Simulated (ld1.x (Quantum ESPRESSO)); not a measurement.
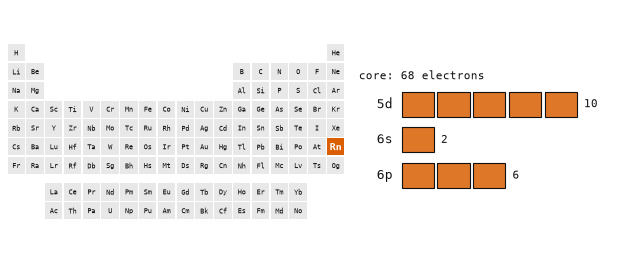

Left, the place of radon in the periodic table; right, the valence shells of the reference configuration: a box for each of the 2l + 1 orbitals, shaded by the share of the shell that is filled, with the electron count at the right. The shells are those of the unaltered input.

## Run report: Rn, pseudopotential generation

Radon (Rn, Z = 86), core [Xe] 4f14, reference valence 5d10 6s2 6p6, valence charge 18. (This line and the method describe the unaltered input from which the odd one was made.) Computed at this level: TM potential, PBE, scalar-relativistic, made with ld1.x (Quantum ESPRESSO) 7.5.

**The input**
```
 &input
   title='Rn', zed=86., rel=1, dft='PBE', iswitch=3, lsd=1,
   config='[Xe] 4f14 5d10 6s2 6p6',
   nld=3, rlderiv=2.35, eminld=-5.0, emaxld=5.0, deld=0.02
 /
 &inputp
   pseudotype=2, tm=.true., lloc=2,
   nlcc=.true., new_core_ps=.true., rcore=0.90,
   file_pseudopw='Rn.UPF', file_wfcaegen='ae.wfc', file_wfcncgen='nc.wfc', file_beta='beta', file_chi='chi'
 /
3
6S  1  0   2.00   0.00  1.25  1.25  0.0
6P  2  1   6.00   0.00  2.15  2.15  0.0
5D  3  2  10.00   0.00  1.55  1.55  0.0
 &test
   configts(1)='5d10 6s2 6p6'
 /
```

Launched with:
```bash
ld1.x < Rn.in > Rn.out
```

**The program's output**
```
     Program LD1 v.7.5
     --------------------------- All-electron run ----------------------------

     Rn
     scalar relativistic calculation

     atomic number is 86.00
     dft =PBE   lsd =0 sic =0 latt =0  beta=0.20 tr2=1.0E-14
     Exchange-correlation= PBE
                           (   1   4   3   4   0   0   0)
     mesh =1285 r(mesh) =  99.05277 a.u. xmin = -7.00 dx = 0.01250
     1 Ry =  13.60569312 eV, c = 137.03599908

     n l     nl                  e(Ry)          e(Ha)          e(eV)
     1 0     1S 1( 2.00)     -7250.8474     -3625.4237    -98652.8048
     2 0     2S 1( 2.00)     -1320.3284      -660.1642    -17963.9834
     2 1     2P 1( 6.00)     -1119.0420      -559.5210    -15225.3414
     3 0     3S 1( 2.00)      -323.8099      -161.9049     -4405.6580
     3 1     3P 1( 6.00)      -266.9205      -133.4603     -3631.6391
     4 0     4S 1( 2.00)       -77.1978       -38.5989     -1050.3295
     4 1     4P 1( 6.00)       -58.5804       -29.2902      -797.0274
     3 2     3D 1(10.00)      -212.5576      -106.2788     -2891.9934
     5 0     5S 1( 2.00)       -14.8207        -7.4103      -201.6453
     5 1     5P 1( 6.00)        -9.3917        -4.6958      -127.7804
     4 2     4D 1(10.00)       -38.1697       -19.0848      -519.3251
     4 3     4F 1(14.00)       -15.9245        -7.9623      -216.6643
     5 2     5D 1(10.00)        -3.4005        -1.7002       -46.2660
     6 0     6S 1( 2.00)        -1.6081        -0.8040       -21.8787
     6 1     6P 1( 6.00)        -0.5670        -0.2835        -7.7151

     final scf error:  1.4E-15 reached in  26 iterations

     Etot =  -47113.202978 Ry,  -23556.601489 Ha, -641007.781760 eV

     Ekin =   54073.064525 Ry,   27036.532263 Ha,  735701.522153 eV
     Encl = -118251.269347 Ry,  -59125.634674 Ha,-1608890.482141 eV
     Eh   =   17904.137059 Ry,    8952.068529 Ha,  243598.194452 eV
     Exc  =    -839.135215 Ry,    -419.567608 Ha,  -11417.016224 eV

     normalization and overlap integrals

     s(1S/1S) =  1.000000  <r> =   0.0150  <r2> =    0.0003  r(max) =   0.0092
     s(2S/2S) =  1.000000  <r> =   0.0632  <r2> =    0.0047  r(max) =   0.0534
     s(2P/2P) =  1.000000  <r> =   0.0580  <r2> =    0.0041  r(max) =   0.0449
     s(3S/3S) =  1.000000  <r> =   0.1631  <r2> =    0.0304  r(max) =   0.1508
     s(3P/3P) =  1.000000  <r> =   0.1660  <r2> =    0.0320  r(max) =   0.1527
     s(4S/4S) =  1.000000  <r> =   0.3565  <r2> =    0.1434  r(max) =   0.3356
     s(4P/4P) =  1.000000  <r> =   0.3817  <r2> =    0.1654  r(max) =   0.3572
     s(3D/3D) =  1.000000  <r> =   0.1506  <r2> =    0.0265  r(max) =   0.1235
     s(5S/5S) =  1.000000  <r> =   0.7687  <r2> =    0.6608  r(max) =   0.7194
     s(5P/5P) =  1.000000  <r> =   0.8707  <r2> =    0.8521  r(max) =   0.8051
     s(4D/4D) =  1.000000  <r> =   0.3987  <r2> =    0.1832  r(max) =   0.3617
     s(4F/4F) =  1.000000  <r> =   0.4072  <r2> =    0.1963  r(max) =   0.3192
     s(5D/5D) =  1.000000  <r> =   1.0766  <r2> =    1.3274  r(max) =   0.9353
     s(6S/6S) =  1.000000  <r> =   1.8635  <r2> =    3.9096  r(max) =   1.6416
     s(6P/6P) =  1.000000  <r> =   2.4794  <r2> =    7.0557  r(max) =   2.0558

     ------------------------ End of All-electron run ------------------------

     --------------------- Generating NC pseudopotential ---------------------

      Generating local pot.: lloc=2, matching radius rcloc =   1.5500

      Computing core charge for nlcc:

       r > 0.90 : true rho core
      Core charge pseudized with two Bessel functions
      Integrated core pseudo-charge :  18.81

      Wfc   6S  rcut= 1.247  Using Troullier-Martins method

      Wfc   6P  rcut= 2.161  Using Troullier-Martins method

     ------------------- End of pseudopotential generation -------------------

     --------------------------- All-electron run ----------------------------

     Rn
     scalar relativistic calculation

     atomic number is 86.00
     dft =PBE   lsd =0 sic =0 latt =0  beta=0.20 tr2=1.0E-14
     Exchange-correlation= PBE
                           (   1   4   3   4   0   0   0)
     mesh =1285 r(mesh) =  99.05277 a.u. xmin = -7.00 dx = 0.01250
     1 Ry =  13.60569312 eV, c = 137.03599908

     n l     nl                  e(Ry)          e(Ha)          e(eV)
     1 0     1S 1( 2.00)     -7250.8474     -3625.4237    -98652.8048
     2 0     2S 1( 2.00)     -1320.3284      -660.1642    -17963.9834
     2 1     2P 1( 6.00)     -1119.0420      -559.5210    -15225.3414
     3 0     3S 1( 2.00)      -323.8099      -161.9049     -4405.6580
     3 1     3P 1( 6.00)      -266.9205      -133.4603     -3631.6391
     4 0     4S 1( 2.00)       -77.1978       -38.5989     -1050.3295
     4 1     4P 1( 6.00)       -58.5804       -29.2902      -797.0274
     3 2     3D 1(10.00)      -212.5576      -106.2788     -2891.9934
     5 0     5S 1( 2.00)       -14.8207        -7.4103      -201.6453
     5 1     5P 1( 6.00)        -9.3917        -4.6958      -127.7804
     4 2     4D 1(10.00)       -38.1697       -19.0848      -519.3251
     4 3     4F 1(14.00)       -15.9245        -7.9623      -216.6643
     5 2     5D 1(10.00)        -3.4005        -1.7002       -46.2660
     6 0     6S 1( 2.00)        -1.6081        -0.8040       -21.8787
     6 1     6P 1( 6.00)        -0.5670        -0.2835        -7.7151

     final scf error:  1.4E-15 reached in  26 iterations

     Etot =  -47113.202978 Ry,  -23556.601489 Ha, -641007.781760 eV

     Ekin =   54073.064525 Ry,   27036.532263 Ha,  735701.522153 eV
     Encl = -118251.269347 Ry,  -59125.634674 Ha,-1608890.482141 eV
     Eh   =   17904.137059 Ry,    8952.068529 Ha,  243598.194452 eV
     Exc  =    -839.135215 Ry,    -419.567608 Ha,  -11417.016224 eV

     normalization and overlap integrals

     s(1S/1S) =  1.000000  <r> =   0.0150  <r2> =    0.0003  r(max) =   0.0092
     s(2S/2S) =  1.000000  <r> =   0.0632  <r2> =    0.0047  r(max) =   0.0534
     s(2P/2P) =  1.000000  <r> =   0.0580  <r2> =    0.0041  r(max) =   0.0449
     s(3S/3S) =  1.000000  <r> =   0.1631  <r2> =    0.0304  r(max) =   0.1508
     s(3P/3P) =  1.000000  <r> =   0.1660  <r2> =    0.0320  r(max) =   0.1527
     s(4S/4S) =  1.000000  <r> =   0.3565  <r2> =    0.1434  r(max) =   0.3356
     s(4P/4P) =  1.000000  <r> =   0.3817  <r2> =    0.1654  r(max) =   0.3572
     s(3D/3D) =  1.000000  <r> =   0.1506  <r2> =    0.0265  r(max) =   0.1235
     s(5S/5S) =  1.000000  <r> =   0.7687  <r2> =    0.6608  r(max) =   0.7194
     s(5P/5P) =  1.000000  <r> =   0.8707  <r2> =    0.8521  r(max) =   0.8051
     s(4D/4D) =  1.000000  <r> =   0.3987  <r2> =    0.1832  r(max) =   0.3617
     s(4F/4F) =  1.000000  <r> =   0.4072  <r2> =    0.1963  r(max) =   0.3192
     s(5D/5D) =  1.000000  <r> =   1.0766  <r2> =    1.3274  r(max) =   0.9353
     s(6S/6S) =  1.000000  <r> =   1.8635  <r2> =    3.9096  r(max) =   1.6416
     s(6P/6P) =  1.000000  <r> =   2.4794  <r2> =    7.0557  r(max) =   2.0558

     ------------------------ End of All-electron run ------------------------

     Computing logarithmic derivative in   2.34415
     Computing logarithmic derivative in   2.34415
     Computing the partial wave expansion
     R is outside the sphere for l=    0 j= 0.00
     R is outside the sphere for l=    1 j= 0.00
       no projector for channel:   2

     ---------------------- Testing the pseudopotential ----------------------

     Rn
     scalar relativistic calculation

     atomic number is 86.00   valence charge is 18.00
     dft =PBE   lsd =0 sic =0 latt =0  beta=0.20 tr2=1.0E-14
     mesh =1285 r(mesh) =  99.05277 xmin = -7.00 dx = 0.01250

     n l     nl             e AE (Ry)        e PS (Ry)    De AE-PS (Ry)
     3 2     5D   1(10.00)       -3.40048       -3.40050        0.00001
     1 0     6S   1( 2.00)       -1.60805       -1.60801       -0.00005
     2 1     6P   1( 6.00)       -0.56705       -0.56705        0.00000

     eps = 8.7E-15  iter = 25

     Etot =  -47113.202978 Ry,  -23556.601489 Ha, -641007.781760 eV
     Etotps =  -272.700578 Ry,    -136.350289 Ha,   -3710.280379 eV

     Ekin =     107.757233 Ry,      53.878616 Ha,    1466.111841 eV
     Encl =    -491.656329 Ry,    -245.828164 Ha,   -6689.325132 eV
     Ehrt =     184.411213 Ry,      92.205607 Ha,    2509.042378 eV
     Ecxc =     -80.928240 Ry,     -40.464120 Ha,   -1101.084793 eV
     (Ecc =     -51.742095 Ry,     -25.871047 Ha,    -703.987064 eV)
     Epseu=       7.715544 Ry,       3.857772 Ha,     104.975327 eV

     ---------------------- End of pseudopotential test ----------------------
```

**What the run reported**

| quantity | value |
| --- | --- |
| outcome | generated |
| hardware | 1 CPU thread, shared host |
| wall time | 0.65 s |

**What is odd here**

This input holds a deliberate oddity: spin polarisation asked for in a generation. The program ran to the end. The all-electron atom is untouched: its total energy equals that from the unaltered input (−47113.2030 Ry). The pseudo-atom's energy and levels in the reference configuration are also those from the unaltered input, so the oddity leaves no trace there. The pseudo-atom meets the occupied all-electron levels that the test lists within 0.00005 Ry. No test for ghost states or cutoffs was run on this potential, so its soundness isn't shown.
